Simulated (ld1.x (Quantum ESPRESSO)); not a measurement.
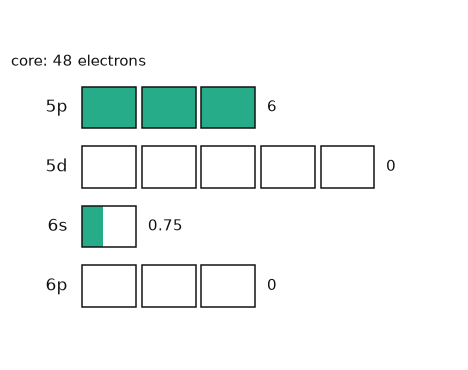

The valence shells of the reference configuration: a box for each of the 2l + 1 orbitals, shaded by the share of the shell that is filled, with the electron count at the right.

**Cs: pseudopotential generation (part 1 of 2)**

- system: caesium (Cs, Z = 55), core [Kr] 4d10 5s2, reference valence 5p6 5d0 6s0.75 6p0 (an ion of charge +0.25), valence charge 7.
- method: TM potential, LDA (PZ), scalar-relativistic, made with ld1.x (Quantum ESPRESSO) 7.5

### Output
```
     Program LD1 v.7.5
     --------------------------- All-electron run ----------------------------

     Cs
     scalar relativistic calculation

     atomic number is 55.00
     dft =PZ   lsd =0 sic =0 latt =0  beta=0.20 tr2=1.0E-14
     Exchange-correlation= PZ
                           (   1   1   0   0   0   0   0)
     mesh =1251 r(mesh) = 101.25750 a.u. xmin = -7.00 dx = 0.01250
     1 Ry =  13.60569312 eV, c = 137.03599908

     n l     nl                  e(Ry)          e(Ha)          e(eV)
     1 0     1S 1( 2.00)     -2628.5192     -1314.2596    -35762.8257
     2 0     2S 1( 2.00)      -412.4616      -206.2308     -5611.8259
     2 1     2P 1( 6.00)      -370.2035      -185.1018     -5036.8753
     3 0     3S 1( 2.00)       -85.7832       -42.8916     -1167.1398
     3 1     3P 1( 6.00)       -72.1830       -36.0915      -982.0999
     4 0     4S 1( 2.00)       -16.2377        -8.1189      -220.9253
     4 1     4P 1( 6.00)       -11.8839        -5.9419      -161.6886
     3 2     3D 1(10.00)       -52.1653       -26.0826      -709.7449
     5 0     5S 1( 2.00)        -2.0649        -1.0324       -28.0940
     5 1     5P 1( 6.00)        -1.0875        -0.5437       -14.7960
     4 2     4D 1(10.00)        -5.5460        -2.7730       -75.4567
     5 2     5D 1( 0.00)        -0.1023        -0.0511        -1.3916
     6 0     6S 1( 0.75)        -0.2282        -0.1141        -3.1049
     6 1     6P 1( 0.00)        -0.1088        -0.0544        -1.4805

     final scf error:  9.7E-15 reached in  30 iterations

     Etot =  -15561.619406 Ry,   -7780.809703 Ha, -211726.618129 eV

     Ekin =   16392.315931 Ry,    8196.157965 Ha,  223028.820132 eV
     Encl =  -37665.678470 Ry,  -18832.839235 Ha, -512467.662534 eV
     Eh   =    6083.402623 Ry,    3041.701312 Ha,   82768.909239 eV
     Exc  =    -371.659490 Ry,    -185.829745 Ha,   -5056.684966 eV

     normalization and overlap integrals

     s(1S/1S) =  1.000000  <r> =   0.0261  <r2> =    0.0009  r(max) =   0.0169
     s(2S/2S) =  1.000000  <r> =   0.1122  <r2> =    0.0149  r(max) =   0.0947
     s(2P/2P) =  1.000000  <r> =   0.0982  <r2> =    0.0118  r(max) =   0.0765
     s(3S/3S) =  1.000000  <r> =   0.2995  <r2> =    0.1025  r(max) =   0.2739
     s(3P/3P) =  1.000000  <r> =   0.2973  <r2> =    0.1025  r(max) =   0.2672
     s(4S/4S) =  1.000000  <r> =   0.6950  <r2> =    0.5455  r(max) =   0.6409
     s(4P/4P) =  1.000000  <r> =   0.7399  <r2> =    0.6233  r(max) =   0.6738
     s(3D/3D) =  1.000000  <r> =   0.2737  <r2> =    0.0885  r(max) =   0.2215
     s(5S/5S) =  1.000000  <r> =   1.7359  <r2> =    3.4013  r(max) =   1.5375
     s(5P/5P) =  1.000000  <r> =   2.0853  <r2> =    4.9727  r(max) =   1.7641
     s(4D/4D) =  1.000000  <r> =   0.8374  <r2> =    0.8170  r(max) =   0.7172
     s(5D/5D) =  1.000000  <r> =   4.8922  <r2> =   29.9009  r(max) =   3.2145
     s(6S/6S) =  1.000000  <r> =   5.3085  <r2> =   31.9633  r(max) =   4.5049
     s(6P/6P) =  1.000000  <r> =   7.2337  <r2> =   59.3695  r(max) =   6.2349

     ------------------------ End of All-electron run ------------------------

     --------------------- Generating NC pseudopotential ---------------------

      Generating local pot.: lloc=2, matching radius rcloc =   3.1500

      Computing core charge for nlcc:

       r > 3.25 : true rho core
      Core charge pseudized with two Bessel functions
      Integrated core pseudo-charge :   1.40

      Wfc   6S  rcut= 3.135  Using Troullier-Martins method

      Wfc   5P  rcut= 3.214  Using Troullier-Martins method

     ------------------- End of pseudopotential generation -------------------

     --------------------------- All-electron run ----------------------------

     Cs
     scalar relativistic calculation

     atomic number is 55.00
     dft =PZ   lsd =0 sic =0 latt =0  beta=0.20 tr2=1.0E-14
     Exchange-correlation= PZ
                           (   1   1   0   0   0   0   0)
     mesh =1251 r(mesh) = 101.25750 a.u. xmin = -7.00 dx = 0.01250
     1 Ry =  13.60569312 eV, c = 137.03599908

     n l     nl                  e(Ry)          e(Ha)          e(eV)
     1 0     1S 1( 2.00)     -2628.5192     -1314.2596    -35762.8257
     2 0     2S 1( 2.00)      -412.4616      -206.2308     -5611.8259
     2 1     2P 1( 6.00)      -370.2035      -185.1018     -5036.8753
     3 0     3S 1( 2.00)       -85.7832       -42.8916     -1167.1398
     3 1     3P 1( 6.00)       -72.1830       -36.0915      -982.0999
     4 0     4S 1( 2.00)       -16.2377        -8.1189      -220.9253
     4 1     4P 1( 6.00)       -11.8839        -5.9419      -161.6886
     3 2     3D 1(10.00)       -52.1653       -26.0826      -709.7449
     5 0     5S 1( 2.00)        -2.0649        -1.0324       -28.0940
     5 1     5P 1( 6.00)        -1.0875        -0.5437       -14.7960
     4 2     4D 1(10.00)        -5.5460        -2.7730       -75.4567
     5 2     5D 1( 0.00)        -0.1023        -0.0511        -1.3916
     6 0     6S 1( 0.75)        -0.2282        -0.1141        -3.1049
     6 1     6P 1( 0.00)        -0.1088        -0.0544        -1.4805

     final scf error:  9.7E-15 reached in  30 iterations

     Etot =  -15561.619406 Ry,   -7780.809703 Ha, -211726.618129 eV

     Ekin =   16392.315931 Ry,    8196.157965 Ha,  223028.820132 eV
     Encl =  -37665.678470 Ry,  -18832.839235 Ha, -512467.662534 eV
     Eh   =    6083.402623 Ry,    3041.701312 Ha,   82768.909239 eV
     Exc  =    -371.659490 Ry,    -185.829745 Ha,   -5056.684966 eV

     normalization and overlap integrals

     s(1S/1S) =  1.000000  <r> =   0.0261  <r2> =    0.0009  r(max) =   0.0169
     s(2S/2S) =  1.000000  <r> =   0.1122  <r2> =    0.0149  r(max) =   0.0947
     s(2P/2P) =  1.000000  <r> =   0.0982  <r2> =    0.0118  r(max) =   0.0765
     s(3S/3S) =  1.000000  <r> =   0.2995  <r2> =    0.1025  r(max) =   0.2739
     s(3P/3P) =  1.000000  <r> =   0.2973  <r2> =    0.1025  r(max) =   0.2672
     s(4S/4S) =  1.000000  <r> =   0.6950  <r2> =    0.5455  r(max) =   0.6409
     s(4P/4P) =  1.000000  <r> =   0.7399  <r2> =    0.6233  r(max) =   0.6738
     s(3D/3D) =  1.000000  <r> =   0.2737  <r2> =    0.0885  r(max) =   0.2215
     s(5S/5S) =  1.000000  <r> =   1.7359  <r2> =    3.4013  r(max) =   1.5375
     s(5P/5P) =  1.000000  <r> =   2.0853  <r2> =    4.9727  r(max) =   1.7641
     s(4D/4D) =  1.000000  <r> =   0.8374  <r2> =    0.8170  r(max) =   0.7172
     s(5D/5D) =  1.000000  <r> =   4.8922  <r2> =   29.9009  r(max) =   3.2145
     s(6S/6S) =  1.000000  <r> =   5.3085  <r2> =   31.9633  r(max) =   4.5049
     s(6P/6P) =  1.000000  <r> =   7.2337  <r2> =   59.3695  r(max) =   6.2349

     ------------------------ End of All-electron run ------------------------

     Computing logarithmic derivative in   3.48663
     Computing logarithmic derivative in   3.48663
     Computing the partial wave expansion
     R is outside the sphere for l=    0 j= 0.00
     R is outside the sphere for l=    1 j= 0.00
       no projector for channel:   2

     ---------------------- Testing the pseudopotential ----------------------

     Cs
     scalar relativistic calculation

     atomic number is 55.00   valence charge is  7.00
     dft =PZ   lsd =0 sic =0 latt =0  beta=0.20 tr2=1.0E-14
     mesh =1251 r(mesh) = 101.25750 xmin = -7.00 dx = 0.01250

     n l     nl             e AE (Ry)        e PS (Ry)    De AE-PS (Ry)
     2 1     5P   1( 6.00)       -1.08748       -1.08748        0.00000
     3 2     5D   1( 0.00)       -0.10228       -0.10228        0.00000
     1 0     6S   1( 0.75)       -0.22821       -0.22821       -0.00000
     3 1     6P   1( 0.00)       -0.10881       -0.11052        0.00171

     eps = 1.5E-16  iter =  6

     Etot =  -15561.619406 Ry,   -7780.809703 Ha, -211726.618129 eV
     Etotps =   -24.125045 Ry,     -12.062523 Ha,    -328.237959 eV

     Ekin =       8.031410 Ry,       4.015705 Ha,     109.272901 eV
     Encl =     -43.691663 Ry,     -21.845831 Ha,    -594.455355 eV
     Ehrt =      17.692119 Ry,       8.846059 Ha,     240.713541 eV
     Ecxc =      -5.363907 Ry,      -2.681954 Ha,     -72.979677 eV
     (Ecc =      -0.661711 Ry,      -0.330855 Ha,      -9.003033 eV)
     Epseu=      -0.793004 Ry,      -0.396502 Ha,     -10.789368 eV

     ---------------------- End of pseudopotential test ----------------------
```

### Output of the test run (extracts)
```
     ---------------------- Testing the pseudopotential ----------------------

     Cs
     scalar relativistic calculation

     atomic number is 55.00   valence charge is  7.00
     dft =PZ   lsd =0 sic =0 latt =0  beta=0.20 tr2=1.0E-14
     mesh =1251 r(mesh) = 101.25750 xmin = -7.00 dx = 0.01250

     n l     nl             e AE (Ry)        e PS (Ry)    De AE-PS (Ry)
     2 1     5P   1( 6.00)       -1.08748       -1.08748        0.00000
     3 2     5D   1( 0.00)       -0.10228       -0.10228        0.00000
     1 0     6S   1( 0.75)       -0.22821       -0.22821       -0.00000
     3 1     6P   1( 0.00)       -0.10881       -0.11052        0.00171

     eps = 9.2E-15  iter =  4

     Etot =  -15561.619406 Ry,   -7780.809703 Ha, -211726.618129 eV
     Etotps =   -24.125045 Ry,     -12.062523 Ha,    -328.237961 eV

     Ekin =       8.031410 Ry,       4.015705 Ha,     109.272902 eV
     Encl =     -43.691662 Ry,     -21.845831 Ha,    -594.455352 eV
     Ehrt =      17.692119 Ry,       8.846059 Ha,     240.713536 eV
     Ecxc =      -5.363907 Ry,      -2.681954 Ha,     -72.979677 eV
     (Ecc =      -0.661711 Ry,      -0.330855 Ha,      -9.003033 eV)
     Epseu=      -0.793004 Ry,      -0.396502 Ha,     -10.789370 eV

     ---------------------- End of pseudopotential test ----------------------

     ---------------------- Testing the pseudopotential ----------------------

     Cs
     scalar relativistic calculation

     atomic number is 55.00   valence charge is  7.00
     dft =PZ   lsd =0 sic =0 latt =0  beta=0.20 tr2=1.0E-14
     mesh =1251 r(mesh) = 101.25750 xmin = -7.00 dx = 0.01250

     n l     nl             e AE (Ry)        e PS (Ry)    De AE-PS (Ry)
     2 1     5P   1( 6.00)       -1.00010       -0.99922       -0.00088
     3 2     5D   1( 0.00)       -0.03531       -0.03509       -0.00023
     1 0     6S   1( 1.00)       -0.16370       -0.16345       -0.00025
     3 1     6P   1( 0.00)       -0.05729       -0.05845        0.00115

     eps = 6.2E-15  iter =  9

     Etot =  -15561.668336 Ry,   -7780.834168 Ha, -211727.283857 eV
     Etotps =   -24.173944 Ry,     -12.086972 Ha,    -328.903267 eV
     dEtot_ae =      -0.048930 Ry
     dEtot_ps =      -0.048899 Ry,   Delta E=      -0.000031 Ry

     Ekin =       8.033373 Ry,       4.016686 Ha,     109.299605 eV
     Encl =     -44.317274 Ry,     -22.158637 Ha,    -602.967229 eV
     Ehrt =      18.293236 Ry,       9.146618 Ha,     248.892149 eV
     Ecxc =      -5.415587 Ry,      -2.707793 Ha,     -73.682813 eV
     (Ecc =      -0.661711 Ry,      -0.330855 Ha,      -9.003033 eV)
     Epseu=      -0.767692 Ry,      -0.383846 Ha,     -10.444980 eV

     ---------------------- End of pseudopotential test ----------------------

     ---------------------- Testing the pseudopotential ----------------------

     Cs
     scalar relativistic calculation

     atomic number is 55.00   valence charge is  7.00
     dft =PZ   lsd =0 sic =0 latt =0  beta=0.20 tr2=1.0E-14
     mesh =1251 r(mesh) = 101.25750 xmin = -7.00 dx = 0.01250

     n l     nl             e AE (Ry)        e PS (Ry)    De AE-PS (Ry)
     2 1     5P   1( 6.00)       -1.38411       -1.38387       -0.00024
     3 2     5D   1( 0.00)       -0.32893       -0.32907        0.00013
     1 0     6S   1( 0.00)       -0.41523       -0.41461       -0.00062
     3 1     6P   1( 0.00)       -0.24562       -0.24997        0.00435

     eps = 1.7E-16  iter =  6

     Etot =  -15561.374398 Ry,   -7780.687199 Ha, -211723.284637 eV
     Etotps =   -23.879982 Ry,     -11.939991 Ha,    -324.903707 eV
     dEtot_ae =       0.245007 Ry
     dEtot_ps =       0.245063 Ry,   Delta E=      -0.000056 Ry

     Ekin =       8.031894 Ry,       4.015947 Ha,     109.279482 eV
     Encl =     -41.589725 Ry,     -20.794863 Ha,    -565.857037 eV
     Ehrt =      15.795370 Ry,       7.897685 Ha,     214.906962 eV
     Ecxc =      -5.207784 Ry,      -2.603892 Ha,     -70.855512 eV
     (Ecc =      -0.661711 Ry,      -0.330855 Ha,      -9.003033 eV)
     Epseu=      -0.909737 Ry,      -0.454868 Ha,     -12.377602 eV

     ---------------------- End of pseudopotential test ----------------------

     ---------------------- Testing the pseudopotential ----------------------

     Cs
     scalar relativistic calculation

     atomic number is 55.00   valence charge is  7.00
     dft =PZ   lsd =0 sic =0 latt =0  beta=0.20 tr2=1.0E-14
     mesh =1251 r(mesh) = 101.25750 xmin = -7.00 dx = 0.01250

     n l     nl             e AE (Ry)        e PS (Ry)    De AE-PS (Ry)
     2 1     5P   1( 6.00)       -1.18106       -1.18163        0.00057
     3 2     5D   1( 0.00)       -0.17554       -0.17581        0.00028
     1 0     6S   1( 0.50)       -0.29471       -0.29489        0.00018
     3 1     6P   1( 0.00)       -0.16225       -0.16465        0.00240

     eps = 6.5E-15  iter =  6

     Etot =  -15561.554070 Ry,   -7780.777035 Ha, -211725.729192 eV
     Etotps =   -24.059678 Ry,     -12.029839 Ha,    -327.348594 eV
     dEtot_ae =       0.065336 Ry
     dEtot_ps =       0.065367 Ry,   Delta E=      -0.000032 Ry

     Ekin =       8.029463 Ry,       4.014731 Ha,     109.246408 eV
     Encl =     -43.024048 Ry,     -21.512024 Ha,    -585.371997 eV
     Ehrt =      17.070310 Ry,       8.535155 Ha,     232.253406 eV
     Ecxc =      -5.310677 Ry,      -2.655339 Ha,     -72.255446 eV
     (Ecc =      -0.661711 Ry,      -0.330855 Ha,      -9.003033 eV)
     Epseu=      -0.824726 Ry,      -0.412363 Ha,     -11.220964 eV

     ---------------------- End of pseudopotential test ----------------------

     ---------------------- Testing the pseudopotential ----------------------

     Cs
     scalar relativistic calculation

     atomic number is 55.00   valence charge is  7.00
     dft =PZ   lsd =0 sic =0 latt =0  beta=0.20 tr2=1.0E-14
     mesh =1251 r(mesh) = 101.25750 xmin = -7.00 dx = 0.01250

     n l     nl             e AE (Ry)        e PS (Ry)    De AE-PS (Ry)
     2 1     5P   1( 6.00)       -1.09165       -1.08757       -0.00407
     3 2     5D   1( 0.00)       -0.08964       -0.08777       -0.00187
     1 0     6S   1( 0.00)       -0.20902       -0.20760       -0.00143
     3 1     6P   1( 1.00)       -0.09723       -0.09754        0.00032

     eps = 5.2E-15  iter =  9

     Etot =  -15561.559859 Ry,   -7780.779930 Ha, -211725.807958 eV
     Etotps =   -24.066951 Ry,     -12.033475 Ha,    -327.447546 eV
     dEtot_ae =       0.059546 Ry
     dEtot_ps =       0.058094 Ry,   Delta E=       0.001452 Ry

     Ekin =       8.173812 Ry,       4.086906 Ha,     111.210376 eV
     Encl =     -43.685860 Ry,     -21.842930 Ha,    -594.376411 eV
     Ehrt =      17.704124 Ry,       8.852062 Ha,     240.876881 eV
     Ecxc =      -5.349771 Ry,      -2.674886 Ha,     -72.787347 eV
     (Ecc =      -0.661711 Ry,      -0.330855 Ha,      -9.003033 eV)
     Epseu=      -0.909255 Ry,      -0.454627 Ha,     -12.371044 eV

     ---------------------- End of pseudopotential test ----------------------

     ---------------------- Testing the pseudopotential ----------------------

     Cs
     scalar relativistic calculation

     atomic number is 55.00   valence charge is  7.00
     dft =PZ   lsd =0 sic =0 latt =0  beta=0.20 tr2=1.0E-14
     mesh =1251 r(mesh) = 101.25750 xmin = -7.00 dx = 0.01250

     n l     nl             e AE (Ry)        e PS (Ry)    De AE-PS (Ry)
     2 1     5P   1( 6.00)       -1.00599       -1.00627        0.00029
     3 2     5D   1( 1.00)       -0.04558       -0.04601        0.00043
     1 0     6S   1( 0.00)       -0.17016       -0.17066        0.00049
     3 1     6P   1( 0.00)       -0.07046       -0.07181        0.00134

     eps = 2.2E-15  iter = 11

     Etot =  -15561.541832 Ry,   -7780.770916 Ha, -211725.562689 eV
     Etotps =   -24.047360 Ry,     -12.023680 Ha,    -327.181007 eV
     dEtot_ae =       0.077573 Ry
     dEtot_ps =       0.077685 Ry,   Delta E=      -0.000111 Ry

     Ekin =       8.337399 Ry,       4.168700 Ha,     113.436093 eV
     Encl =     -44.296840 Ry,     -22.148420 Ha,    -602.689208 eV
     Ehrt =      18.246462 Ry,       9.123231 Ha,     248.255762 eV
     Ecxc =      -5.435061 Ry,      -2.717531 Ha,     -73.947776 eV
     (Ecc =      -0.661711 Ry,      -0.330855 Ha,      -9.003033 eV)
     Epseu=      -0.899320 Ry,      -0.449660 Ha,     -12.235878 eV

     ---------------------- End of pseudopotential test ----------------------

     ---------------------- Testing the pseudopotential ----------------------

     Cs
     scalar relativistic calculation

     atomic number is 55.00   valence charge is  7.00
     dft =PZ   lsd =0 sic =0 latt =0  beta=0.20 tr2=1.0E-14
     mesh =1251 r(mesh) = 101.25750 xmin = -7.00 dx = 0.01250

     n l     nl             e AE (Ry)        e PS (Ry)    De AE-PS (Ry)
     2 1     5P   1( 5.00)       -1.66153       -1.68451        0.02298  !
     3 2     5D   1( 0.00)       -0.50883       -0.51864        0.00981  !
     1 0     6S   1( 1.00)       -0.55658       -0.55426       -0.00232
     3 1     6P   1( 0.00)       -0.36751       -0.38056        0.01306  !

     eps = 5.7E-15  iter =  8

     Etot =  -15560.346030 Ry,   -7780.173015 Ha, -211709.292969 eV
     Etotps =   -22.840443 Ry,     -11.420222 Ha,    -310.760063 eV
     dEtot_ae =       1.273376 Ry
     dEtot_ps =       1.284602 Ry,   Delta E=      -0.011226 Ry

     Ekin =       7.369682 Ry,       3.684841 Ha,     100.269626 eV
     Encl =     -38.859086 Ry,     -19.429543 Ha,    -528.704804 eV
     Ehrt =      13.971569 Ry,       6.985784 Ha,     190.092877 eV
     Ecxc =      -4.736494 Ry,      -2.368247 Ha,     -64.443284 eV
     (Ecc =      -0.661711 Ry,      -0.330855 Ha,      -9.003033 eV)
     Epseu=      -0.586113 Ry,      -0.293057 Ha,      -7.974477 eV

     ---------------------- End of pseudopotential test ----------------------

     ---------------------- Testing the pseudopotential ----------------------

     Cs
     scalar relativistic calculation

     atomic number is 55.00   valence charge is  7.00
     dft =PZ   lsd =0 sic =0 latt =0  beta=0.20 tr2=1.0E-14
     mesh =1251 r(mesh) = 101.25750 xmin = -7.00 dx = 0.01250

     n l     nl             e AE (Ry)        e PS (Ry)    De AE-PS (Ry)
     2 1     5P   1( 6.00)       -1.00024       -0.99996       -0.00028
     3 2     5D   1( 0.50)       -0.03947       -0.03961        0.00014
     1 0     6S   1( 0.50)       -0.16610       -0.16624        0.00013
     3 1     6P   1( 0.00)       -0.06372       -0.06498        0.00125

     eps = 2.3E-15  iter = 12

     Etot =  -15561.604612 Ry,   -7780.802306 Ha, -211726.416851 eV
     Etotps =   -24.110186 Ry,     -12.055093 Ha,    -328.035790 eV
     dEtot_ae =       0.014794 Ry
     dEtot_ps =       0.014859 Ry,   Delta E=      -0.000066 Ry

     Ekin =       8.189947 Ry,       4.094973 Ha,     111.429903 eV
     Encl =     -44.327696 Ry,     -22.163848 Ha,    -603.109034 eV
     Ehrt =      18.288237 Ry,       9.144119 Ha,     248.824141 eV
     Ecxc =      -5.426644 Ry,      -2.713322 Ha,     -73.833253 eV
     (Ecc =      -0.661711 Ry,      -0.330855 Ha,      -9.003033 eV)
     Epseu=      -0.834029 Ry,      -0.417015 Ha,     -11.347547 eV

     ---------------------- End of pseudopotential test ----------------------
```

(Continued in part 2.) Outcome of the run: generated, with a ghost state.

The run behind this took 3.2 s on one thread (processor not recorded).
